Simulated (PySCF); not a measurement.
## Ge2O2: single-point calculation

- system: Ge2O2
- method: RKS-based PBE0, Ge def2-TZVP, O def2-TZVP; non-relativistic Hamiltonian; density fitting (PySCF 2.14.0)

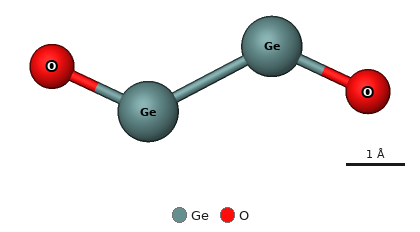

*The structure (ball-and-stick view, seen on its broad side). Sticks mark near contacts.*

Bond lengths as drawn: Ge–Ge 2.42 Å and Ge–O 1.84 Å.

**Input file**
```python
from pyscf import gto, scf, dft
mol = gto.M(atom='''
Ge     0.000000     0.000000     1.210000
Ge     0.000000     0.000000    -1.210000
O      1.472000     0.000000     2.314000
O     -1.472000     0.000000    -2.314000''',
    basis={'Ge': 'def2-TZVP', 'O': 'def2-TZVP'},
    charge=0, spin=0)
mf = dft.RKS(mol, xc='PBE0')
mf.grids.atom_grid = (50, 194)
aux = {'Ge': 'def2-universal-JKFIT', 'O': 'def2-universal-JKFIT'}
mf = mf.density_fit(auxbasis=aux)
mf.conv_tol = 1e-08
mf.diis_space = 10
mf.max_cycle = 60
mf.init_guess = 'minao'
mf.verbose = 4
mf.kernel()
```

The script is an equivalent of the set-up of the self-consistent field. The run itself was carried out by a driver, which started from the orbitals of the step before it where there was one and computed the further properties.

Run on 4 threads of Intel Xeon @ 2.50GHz (Skylake/Cascade Lake), 16 GiB of memory available, shared host.

Command:
```bash
OMP_NUM_THREADS=4 python axn.py task.json out
```

**Output**
```
init E= -4302.41320813643
  HOMO = -0.279335106000048  LUMO = -0.156436083052646  gap/eV = 3.34425
cycle= 1 E= -4302.97228325924  delta_E= -0.559  |g|= 1.89  |ddm|= 2.03
  HOMO = -0.1128881188076  LUMO = -0.0177016900623988  gap/eV = 2.59015
cycle= 2 E= -4291.21413004668  delta_E= 11.8  |g|= 5.48  |ddm|= 6.04
  HOMO = -0.272545436440609  LUMO = -0.144199648949606  gap/eV = 3.49247
cycle= 3 E= -4303.58659833707  delta_E= -12.4  |g|= 0.728  |ddm|= 5.78
  HOMO = -0.247545715234016  LUMO = -0.1694130795656  gap/eV = 2.12610
cycle= 4 E= -4303.48261856018  delta_E= 0.104  |g|= 1.11  |ddm|= 1.16
  HOMO = -0.28205893212533  LUMO = -0.17936489415571  gap/eV = 2.79445
cycle= 5 E= -4303.71288278368  delta_E= -0.23  |g|= 0.388  |ddm|= 0.388
  HOMO = -0.281168836702045  LUMO = -0.168944108260387  gap/eV = 3.05379
cycle= 6 E= -4303.7398783859  delta_E= -0.027  |g|= 0.206  |ddm|= 0.138
  HOMO = -0.288624064174803  LUMO = -0.170125052687143  gap/eV = 3.22452
cycle= 7 E= -4303.74918947222  delta_E= -0.00931  |g|= 0.00838  |ddm|= 0.106
  HOMO = -0.288603712947167  LUMO = -0.169523534538486  gap/eV = 3.24034
cycle= 8 E= -4303.74920892932  delta_E= -1.95e-05  |g|= 0.00226  |ddm|= 0.0107
  HOMO = -0.288644032045362  LUMO = -0.169610767229053  gap/eV = 3.23906
cycle= 9 E= -4303.74920972756  delta_E= -7.98e-07  |g|= 0.00163  |ddm|= 0.00179
  HOMO = -0.288600193753969  LUMO = -0.169617107818941  gap/eV = 3.23769
cycle= 10 E= -4303.74921031531  delta_E= -5.88e-07  |g|= 0.000338  |ddm|= 0.000799
  HOMO = -0.288586218806639  LUMO = -0.169616326597093  gap/eV = 3.23734
cycle= 11 E= -4303.74921034173  delta_E= -2.64e-08  |g|= 4.35e-05  |ddm|= 0.000247
  HOMO = -0.288586920824412  LUMO = -0.169615905202695  gap/eV = 3.23737
cycle= 12 E= -4303.74921034218  delta_E= -4.53e-10  |g|= 3.04e-06  |ddm|= 3.21e-05
  HOMO = -0.288586343258266  LUMO = -0.169615887604277  gap/eV = 3.23735
```

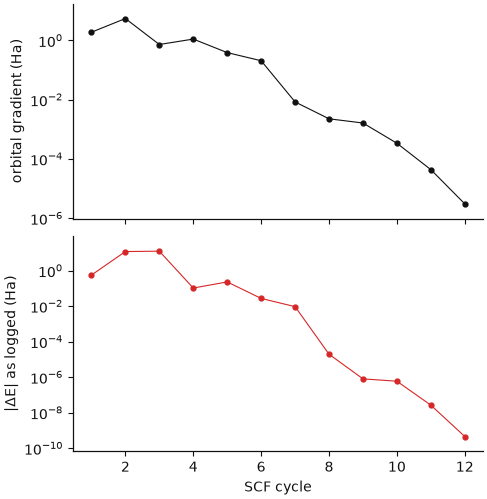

*Convergence of the self-consistent field: orbital gradient and size of the energy change against the SCF cycle.*

The residual comes down, with one marked jump up, by a factor of about 3, at step 2.

```
Extra cycle  E= -4303.74921034216  delta_E= 1.82e-11  |g|= 1.21e-05  |ddm|= 7.88e-06
converged SCF energy = -4303.74921034216
```

**Results in brief**

```tsv
quantity	value
outcome	converged
SCF energy	−4303.749210 hartree
wall time	25 s (CPU time 87 s)
peak memory	0.66 GiB
```
